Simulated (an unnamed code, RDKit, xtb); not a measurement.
# C2H10O2SSi2: ranking a sample of isomers, part 2 of 2

A sample of isomers of C2H10O2SSi2 is drawn. Aim: find which of them has the lowest free energy at 298.15 K, then its properties. The sample is small against all isomers, and the most stable one of this formula need not be in it.

xtb, the unnamed code and PySCF; isolated molecules. The steps go on from the part before.

## (7) Are they minima? Harmonic frequencies

The lowest few in one piece go on as finalists. In this search the thermal terms come from GFN2-xTB at its own nearest minimum. The first, c848d:

Input file start.xyz:

```xyz
17
c848d
C     -1.202687    -0.806083    -0.696175
C      1.302329     2.790219     0.971970
O      1.895526     0.735101    -1.018718
O      0.575041     2.428621    -2.696199
S     -1.109210     0.953018    -0.161784
Si     0.997351     1.059362     0.346798
Si     1.702510     1.211214    -2.609472
H     -1.013941    -1.476974     0.153374
H     -2.221759    -0.975053    -1.068154
H     -0.485162    -1.018278    -1.500794
H      1.322865    -0.000959     1.335119
H      1.053767     3.513889     0.179680
H      2.364852     2.918818     1.233614
H      0.692885     3.013622     1.861437
H      1.284799     0.004446    -3.376360
H      2.976529     1.759837    -3.126814
H     -0.267967     2.215254    -2.261521
```

Started as:

```
$ xtb start.xyz --gfn 2 --ohess tight
```

The log of the run, shortened:

```text
* xtb version 6.7.1
[...]
          :  # basis functions                  56          :
[...]
          :  # electrons                        44          :
[...]
          :  Hamiltonian                  GFN2-xTB          :
[...]
          :  net charge                          0          :
          :  unpaired electrons                  0          :
[...]
   *** convergence criteria satisfied after 14 iterations ***
[...]
   *** GEOMETRY OPTIMIZATION CONVERGED AFTER 34 ITERATIONS ***
[...]
   *** convergence criteria satisfied after 3 iterations ***
[...]
         ::                     SUMMARY                     ::
         :::::::::::::::::::::::::::::::::::::::::::::::::::::
         :: total energy             -24.398968158463 Eh    ::
         :: gradient norm              0.000340734336 Eh/a0 ::
         :: HOMO-LUMO gap              4.618285750842 eV    ::
         ::.................................................::
         :: SCC energy               -24.618407166265 Eh    ::
         :: -> isotropic ES            0.084026962565 Eh    ::
         :: -> anisotropic ES         -0.000275174323 Eh    ::
         :: -> anisotropic XC          0.002821559001 Eh    ::
         :: -> dispersion             -0.014203061207 Eh    ::
         :: repulsion energy           0.219439007802 Eh    ::
         :: add. restraining           0.000000000000 Eh    ::
         :: total charge               0.000000000000 e     ::
         :::::::::::::::::::::::::::::::::::::::::::::::::::::
[...]
        22        2.0000           -0.3665121              -9.9733 (HOMO)
        23                         -0.1967934              -5.3550 (LUMO)
[...]
molecular dipole:
                 x           y           z       tot (Debye)
 q only:        0.393      -0.241       0.001
   full:        0.588      -0.367       0.280       1.900
molecular quadrupole (traceless):
[...]
          | TOTAL ENERGY              -24.398968158478 Eh   |
          | TOTAL ENTHALPY            -24.267066568575 Eh   |
          | TOTAL FREE ENERGY         -24.319333815760 Eh   |
          | GRADIENT NORM               0.000340422867 Eh/α |
[...]
```

## (8) Zero-point energy and free-energy terms

As xtb prints them, at 298.15 K, with its own treatment of low modes:

```csv
label,SMILES,spin,lowest mode (cm⁻¹),zero-point (kcal/mol),G − E (kcal/mol)
c848d,CS[Si@H](C)O[SiH2]O,singlet,39,74.4,50.0
c629b,CO[SiH2]S[Si@H](C)O,singlet,27,74.9,50.6
c639d,CO[Si@H](O[SiH3])SC,singlet,18,73.5,48.4
```

## (9) The final energy

Single points at CCSD(T)/def2-SVP + MP2/def2-TZVPP - MP2/def2-SVP on the refined geometries decide the order.

c848d, CCSD(T)/def2-SVP:

Input file input.yaml:

```yaml
crystal:
  periodic: [false, false, false]
  atoms:
    - {symbol: C, position_ang: [-1.202687, -0.806083, -0.696175]}
    - {symbol: C, position_ang: [1.302329, 2.790219, 0.971970]}
    - {symbol: O, position_ang: [1.895526, 0.735101, -1.018718]}
    - {symbol: O, position_ang: [0.575041, 2.428621, -2.696199]}
    - {symbol: S, position_ang: [-1.109210, 0.953018, -0.161784]}
    - {symbol: Si, position_ang: [0.997351, 1.059362, 0.346798]}
    - {symbol: Si, position_ang: [1.702510, 1.211214, -2.609472]}
    - {symbol: H, position_ang: [-1.013941, -1.476974, 0.153374]}
    - {symbol: H, position_ang: [-2.221759, -0.975053, -1.068154]}
    - {symbol: H, position_ang: [-0.485162, -1.018278, -1.500794]}
    - {symbol: H, position_ang: [1.322865, -0.000959, 1.335119]}
    - {symbol: H, position_ang: [1.053767, 3.513889, 0.179680]}
    - {symbol: H, position_ang: [2.364852, 2.918818, 1.233614]}
    - {symbol: H, position_ang: [0.692885, 3.013622, 1.861437]}
    - {symbol: H, position_ang: [1.284799, 0.004446, -3.376360]}
    - {symbol: H, position_ang: [2.976529, 1.759837, -3.126814]}
    - {symbol: H, position_ang: [-0.267967, 2.215254, -2.261521]}
basis:
  gaussian: {orbitals: def2-SVP}
correlation: {method: ccsd_t, frozen_orbitals: {S: 5, C: 1, O: 1, Si: 5, H: 0}}
```

Started as:

```
$ dft run input.yaml --threads 4 --pin off --max-ram 7830MiB --events-out events.jsonl --progress --plain --runs-dir runs
```

The log of the run, shortened:

```text
Warning: RAYON_NUM_THREADS=4 ignored (pool sized by the plan → 4); use --threads N
Functional definition: HF
  name "HF"
[...]
1557 factors; integrals over basis functions are off by at most 1.1e-3 eV
[...]
mean field -32827.16584291 eV, -1206.3760936749 hartree, gradient 1.2e-6 eV, S^2 0.000000; 0 other end points of the search recorded, 0 dependent functions left out
19 core orbitals not correlated: weight in the atoms' cores, before any rotation towards them, 1.000 or more for the frozen orbitals, at most 0.000 for the correlated occupied ones
reference -32827.16584291 eV, -1206.3760936749 hartree; 22, 22 occupied and 119, 119 virtual orbitals, 1557 factors
second order -26.81103037 eV of doubles, -0.00000000 eV of singles
cycle   1  -28.00583363 eV  change    -1.2e0 eV  update   1.2e-1
[...]
cycle   8  -28.89520427 eV  change    4.4e-5 eV  update   4.6e-5
perturbative correction -0.76952940 eV, -0.0282796840 hartree
Total energy: -32856.83057659 eV, -1207.4662525301 hartree
```

Wall time 40 s (4 threads of Arm Neoverse V1, shared host); peak memory 1.5 GiB.

## (10) c848d at MP2/def2-TZVPP

Input file input.yaml:

```yaml
basis:
  gaussian:
    orbitals: def2-TZVPP
crystal:
  periodic: [false, false, false]
  atoms:
    - symbol: C
      position_ang: [-1.202687, -0.806083, -0.696175]
    - symbol: C
      position_ang: [1.302329, 2.790219, 0.971970]
    - symbol: O
      position_ang: [1.895526, 0.735101, -1.018718]
    - symbol: O
      position_ang: [0.575041, 2.428621, -2.696199]
    - symbol: S
      position_ang: [-1.109210, 0.953018, -0.161784]
    - symbol: Si
      position_ang: [0.997351, 1.059362, 0.346798]
    - symbol: Si
      position_ang: [1.702510, 1.211214, -2.609472]
    - symbol: H
      position_ang: [-1.013941, -1.476974, 0.153374]
    - symbol: H
      position_ang: [-2.221759, -0.975053, -1.068154]
    - symbol: H
      position_ang: [-0.485162, -1.018278, -1.500794]
    - symbol: H
      position_ang: [1.322865, -0.000959, 1.335119]
    - symbol: H
      position_ang: [1.053767, 3.513889, 0.179680]
    - symbol: H
      position_ang: [2.364852, 2.918818, 1.233614]
    - symbol: H
      position_ang: [0.692885, 3.013622, 1.861437]
    - symbol: H
      position_ang: [1.284799, 0.004446, -3.376360]
    - symbol: H
      position_ang: [2.976529, 1.759837, -3.126814]
    - symbol: H
      position_ang: [-0.267967, 2.215254, -2.261521]
correlation:
  method: mp2
  frozen_orbitals: {S: 5, C: 1, O: 1, Si: 5, H: 0}
```

Started as:

```
$ dft run input.yaml --threads 4 --pin off --max-ram 7830MiB --events-out events.jsonl --progress --plain --runs-dir runs
```

The log of the run:

```text
Warning: RAYON_NUM_THREADS=4 ignored (pool sized by the plan → 4); use --threads N
Functional definition: HF
  name "HF"
  exchange = exact_x
  correlation = 0
2264 factors; integrals over basis functions are off by at most 1.0e-3 eV
mean field evaluation 1: about -32837.4885 eV, gradient 5.5e1 eV
mean field evaluation 2: about -32837.9349 eV, gradient 5.6e1 eV
mean field evaluation 4: about -32844.4151 eV, gradient 5.3e0 eV
mean field evaluation 8: about -32844.5274 eV, gradient 3.5e-1 eV
mean field evaluation 16: about -32844.5280 eV, gradient 2.2e-6 eV
mean field -32844.52798976 eV, -1207.0141408030 hartree, gradient 2.2e-6 eV, S^2 0.000000; 0 other end points of the search recorded, 0 dependent functions left out
19 core orbitals not correlated: weight in the atoms' cores, before any rotation towards them, 1.000 or more for the frozen orbitals, at most 0.000 for the correlated occupied ones
reference -32844.52798976 eV, -1207.0141408030 hartree; 22, 22 occupied and 349, 349 virtual orbitals, 2264 factors
second order -34.12746644 eV of doubles, -0.00000000 eV of singles
Total energy: -32878.65545620 eV, -1208.2683020623 hartree
```

It took 13 s on 4 threads of Arm Neoverse V1, shared host; peak memory 1.6 GiB.

## (11) c629b at CCSD(T)/def2-SVP

Input file input.yaml:

```yaml
basis:
  gaussian:
    orbitals: def2-SVP
crystal:
  periodic: [false, false, false]
  atoms:
    - {symbol: C, position_ang: [-0.066104, -0.434768, -1.152681]}
    - {symbol: C, position_ang: [2.768953, -0.780497, 2.185933]}
    - {symbol: O, position_ang: [-0.079976, -0.902040, 0.181264]}
    - {symbol: O, position_ang: [3.682158, 1.912478, 2.288715]}
    - {symbol: S, position_ang: [0.616245, 1.773834, 1.709976]}
    - {symbol: Si, position_ang: [-0.579234, -0.000826, 1.491091]}
    - {symbol: Si, position_ang: [2.614990, 0.930598, 1.469234]}
    - {symbol: H, position_ang: [-1.089870, -0.261365, -1.531719]}
    - {symbol: H, position_ang: [0.413129, -1.197578, -1.784806]}
    - {symbol: H, position_ang: [0.502359, 0.507714, -1.246426]}
    - {symbol: H, position_ang: [-1.977874, 0.487799, 1.332392]}
    - {symbol: H, position_ang: [-0.455398, -0.918719, 2.647223]}
    - {symbol: H, position_ang: [2.922191, 0.935988, 0.009503]}
    - {symbol: H, position_ang: [3.820414, -1.106219, 2.134343]}
    - {symbol: H, position_ang: [2.152923, -1.490899, 1.613915]}
    - {symbol: H, position_ang: [2.449140, -0.797568, 3.238977]}
    - {symbol: H, position_ang: [3.697458, 2.848795, 2.058535]}
correlation:
  method: ccsd_t
  frozen_orbitals: {S: 5, C: 1, O: 1, Si: 5, H: 0}
```

Started as:

```
$ dft run input.yaml --threads 4 --pin off --max-ram 7830MiB --events-out events.jsonl --progress --plain --runs-dir runs
```

The log of the run, shortened:

```text
Warning: RAYON_NUM_THREADS=4 ignored (pool sized by the plan → 4); use --threads N
Functional definition: HF
  name "HF"
[...]
1560 factors; integrals over basis functions are off by at most 1.3e-3 eV
[...]
mean field -32826.26469448 eV, -1206.3429770806 hartree, gradient 1.0e-6 eV, S^2 0.000000; 0 other end points of the search recorded, 0 dependent functions left out
19 core orbitals not correlated: weight in the atoms' cores, before any rotation towards them, 1.000 or more for the frozen orbitals, at most 0.000 for the correlated occupied ones
reference -32826.26469448 eV, -1206.3429770806 hartree; 22, 22 occupied and 119, 119 virtual orbitals, 1560 factors
second order -26.71955850 eV of doubles, -0.00000000 eV of singles
cycle   1  -27.96966346 eV  change    -1.3e0 eV  update   1.2e-1
[...]
cycle   9  -28.84948946 eV  change   -1.1e-5 eV  update   2.1e-5
perturbative correction -0.76608037 eV, -0.0281529342 hartree
Total energy: -32855.88026430 eV, -1207.4313291976 hartree
```

Run time: 39 s. Hardware: 4 threads of Arm Neoverse V1, shared host; peak memory 1.5 GiB.

## (12) Putting it together

Energies in kcal/mol from c848d; G adds the thermal terms to the CCSD(T)/def2-SVP + MP2/def2-TZVPP - MP2/def2-SVP energy. The columns left of the relaxed level are at the tight-binding geometries.

```csv
label,SMILES,spin,GFN2-xTB,HF/STO-3G,r2SCAN-D4/def2-SVP,B3LYP-D3(BJ)/def2-SVP,HF/def2-SVP,MP2/def2-SVP,CCSD(T)/def2-SVP + MP2/def2-TZVPP - MP2/def2-SVP,G,share at equilibrium,T1
c848d,CS[Si@H](C)O[SiH2]O,singlet,0.0,0.0,0.0,0.0,0.0,0.0,0.0,0.0,100.0 %,0.011
c629b,CO[SiH2]S[Si@H](C)O,singlet,20.5,8.1,19.7,21.3,20.8,22.9,23.9,24.6,< 0.1 %,0.011
c639d,CO[Si@H](O[SiH3])SC,singlet,1.9,9.9,25.8,24.1,19.2,25.7,26.5,24.9,< 0.1 %,0.011
```

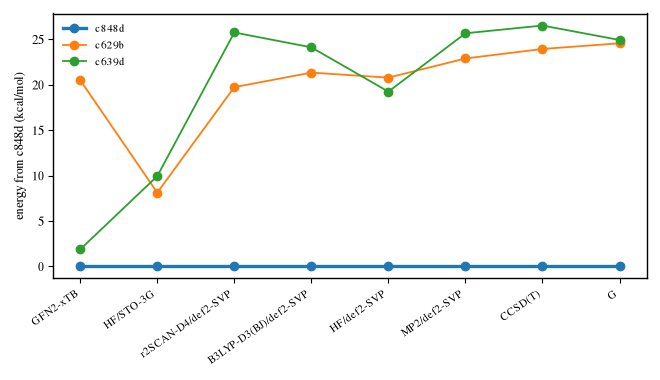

The finalists at each level, measured from c848d.

Lowest found: c848d, `CS[Si@H](C)O[SiH2]O`, a singlet. Bond lengths: C1–S5 1.841 Å, C2–Si6 1.865 Å, O3–Si6 1.666 Å, S5–Si6 2.170 Å, O3–Si7 1.672 Å, O4–Si7 1.662 Å, C1–H8 1.099 Å, C1–H9 1.098 Å, C1–H10 1.099 Å, Si6–H11 1.486 Å, C2–H12 1.101 Å, C2–H13 1.102 Å, C2–H14 1.101 Å, Si7–H15 1.490 Å, Si7–H16 1.480 Å, O4–H17 0.972 Å. Some angles: C1–S5–Si6 99.4°, C2–Si6–O3 111.5°, C2–Si6–S5 106.4°, O3–Si6–S5 108.8°, Si6–O3–Si7 131.5°, O3–Si7–O4 109.7°, S5–C1–H8 110.5°, S5–C1–H9 107.0°, S5–C1–H10 111.3°, C2–Si6–H11 113.8°.

```xyz
17

C    -1.2027   -0.8061   -0.6962
C     1.3023    2.7902    0.9720
O     1.8955    0.7351   -1.0187
O     0.5750    2.4286   -2.6962
S    -1.1092    0.9530   -0.1618
Si    0.9974    1.0594    0.3468
Si    1.7025    1.2112   -2.6095
H    -1.0139   -1.4770    0.1534
H    -2.2218   -0.9751   -1.0682
H    -0.4852   -1.0183   -1.5008
H     1.3229   -0.0010    1.3351
H     1.0538    3.5139    0.1797
H     2.3649    2.9188    1.2336
H     0.6929    3.0136    1.8614
H     1.2848    0.0044   -3.3764
H     2.9765    1.7598   -3.1268
H    -0.2680    2.2153   -2.2615
```

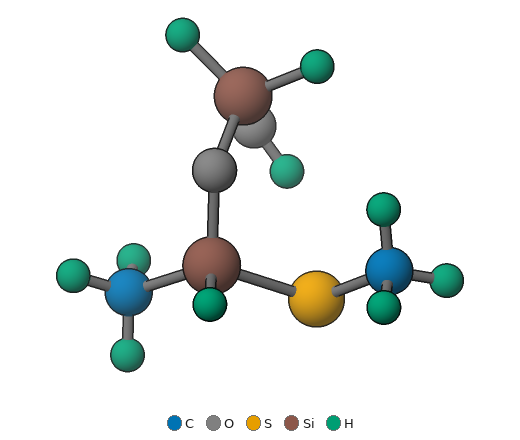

The lowest structure found, seen from a chosen angle (carbon blue, oxygen grey, sulfur amber, silicon brown, hydrogen teal).

## (13) Outcome

What follows sums up all 2 parts.

| quantity | value |
| --- | --- |
| lowest structure found | CS[Si@H](C)O[SiH2]O, singlet |
| next finalist | CO[SiH2]S[Si@H](C)O, singlet, 24.6 kcal/mol higher in G |
| share at equilibrium, among the finalists | 100.0 % |
| funnel | 54 starts, 52 minima at GFN2-xTB, 18 screening runs, 3 relaxed, 3 ranked |

The lowest structure found is `CS[Si@H](C)O[SiH2]O`. Among the finalists first place is clear (24.6 kcal/mol); structures outside the list aren't covered. GFN2-xTB, HF/STO-3G, r2SCAN-D4/def2-SVP, B3LYP-D3(BJ)/def2-SVP, HF/def2-SVP and MP2/def2-SVP already put its bonding pattern lowest among the structures in one piece. 13 minima inside the window were never screened. Lowest found is not proven lowest: the search is finite, and each finalist counts with one conformer. Patterns outside the rules of the enumeration were met only by chance.
